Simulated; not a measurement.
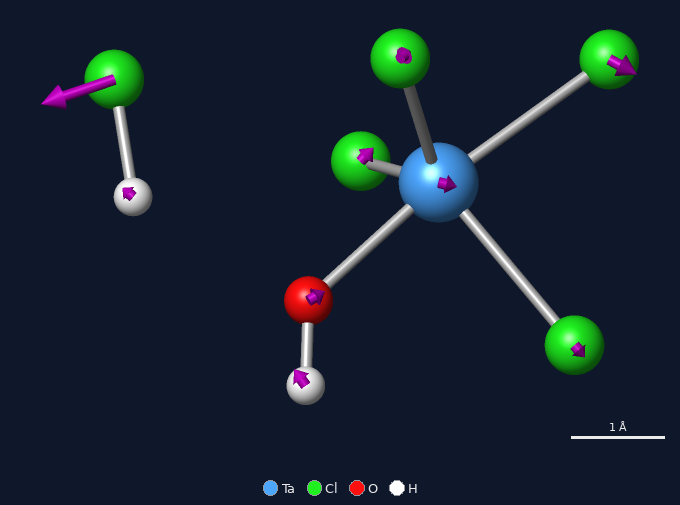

A relaxation of TaH₂OCl₅. The starting structure is drawn; purple arrows show the displacements, at their true length. The two geometries are superimposed by the best rigid fit.

The picture is a ball-and-stick view, seen from a free direction.

The run was meant to prepare an end point of a later path (reaction) calculation, from a guessed geometry; whether the relaxed structure still is that end point isn't judged here.

Method: RHF/def2-SVP.

Input
```yaml
crystal:
  periodic: [false, false, false]
  atoms:
    - { symbol: Ta, position_ang: [-0.417778, -0.282901, 0.197119] }
    - { symbol: Cl, position_ang: [3.247478, -0.069758, 0.468246] }
    - { symbol: Cl, position_ang: [0.213063, 0.640804, 2.212474] }
    - { symbol: Cl, position_ang: [0.55562, 0.046114, -1.863118] }
    - { symbol: Cl, position_ang: [-1.869285, 1.52594, -0.178714] }
    - { symbol: Cl, position_ang: [-2.274982, -1.671322, 0.232553] }
    - { symbol: O, position_ang: [0.619192, -1.918166, 0.53292] }
    - { symbol: H, position_ang: [0.414209, -2.827373, 0.690238] }
    - { symbol: H, position_ang: [2.731484, -1.276337, 0.627181] }
basis:
  gaussian: { orbitals: def2-SVP }
hamiltonian:
  xc: hf
relax:
  f_tol: 0.03
  max_steps: 50
output:
  orbitals: {}
```

Launched with:
```bash
dft run input.yaml --threads 4 --pin off --max-ram 5120MiB --backend cpu --events-out ev --progress --plain --runs-dir out
```

> Describe the change and its energy.

Cl2 moves most after the best rigid fit: 0.85 Å. By element the largest moves are Cl 0.85 Å, H 0.22 Å, O 0.21 Å, Ta 0.21 Å. Some distances before and after: Ta1–O7 1.965 → 1.877 Å, Cl2–H9 1.322 → 1.271 Å, Ta1–Cl6 2.319 → 2.333 Å, Ta1–Cl5 2.349 → 2.358 Å. Bond angles that change, for instance: Ta1–O7–H8 135.6° → 150.9°, Cl3–Ta1–Cl4 127.6° → 117.4°, Cl3–Ta1–Cl6 116.5° → 121.3°. Over 10 accepted moves (11 points after the start) the energy falls by 0.262 eV. Largest force component: 1.4 eV/Å at the start, 0.023 eV/Å at the end. The line search rejected the trial step at point 10 of the run, counted from 0. The forces were under the threshold at step 8 (counted from 0), but the run went on from there.

Limits of the set-up: the start holds two separate molecules, 2.2 Å apart at their closest, whose relative position is a soft coordinate and is computed without a dispersion correction; Hartree-Fock leaves out electron correlation.

The run behind this (9 atoms in its input) took 22 s (wall time) on 4 threads of Arm Neoverse V2, with a peak memory of 0.48 GiB. The host was shared, and the program was a development build.
